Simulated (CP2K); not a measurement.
# Bridging oxygens in 75SiO₂–25Na₂O (mol %) glass

A 75SiO₂–25Na₂O (mol %) glass at 2.47 g/cm³. 72 atoms were melted at 4000 K with the pair potential of Pedone and co-workers (2006) and cooled to 300 K at 60 K/ps. After that cell and atoms were relaxed with PBE in CP2K, which took the density from 2.43 to 2.47 g/cm³.

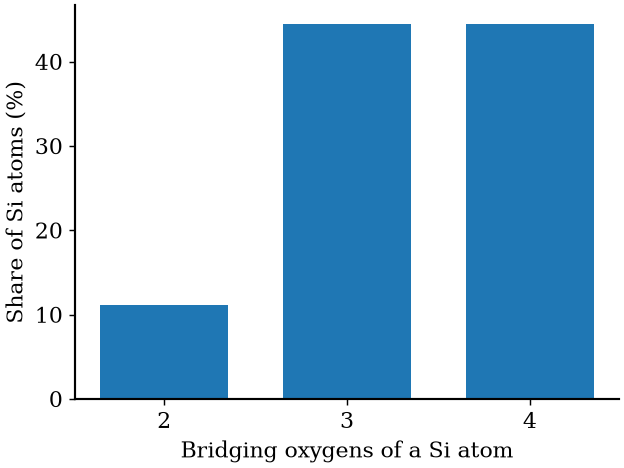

All 18 Si atoms have four oxygen neighbours. Bonds to Na aren't counted here. An oxygen bridges where it is bound to two or more Si atoms: 30 of the 42 oxygens do, 12 hang on one such atom. On average a Si atom has 3.33 bridging oxygens. The composition alone fixes this mean: with 42 oxygens for 18 fourfold Si atoms and no oxygen left over, it has to be 8 − 2 × 42/18 = 3.33. The spread about it is the melt's doing. Neighbouring units (each a Si atom with its oxygens) share one corner each, never an edge.

Values given without a source come from calculations.

Run time: 33 min on 4 MPI ranks of Arm Neoverse V1, shared host (CP2K, relaxation, PBE, Na2Si3O7, 72 atoms, k-mesh 1×1×1, basis DZVP-MOLOPT-SR-GTH).
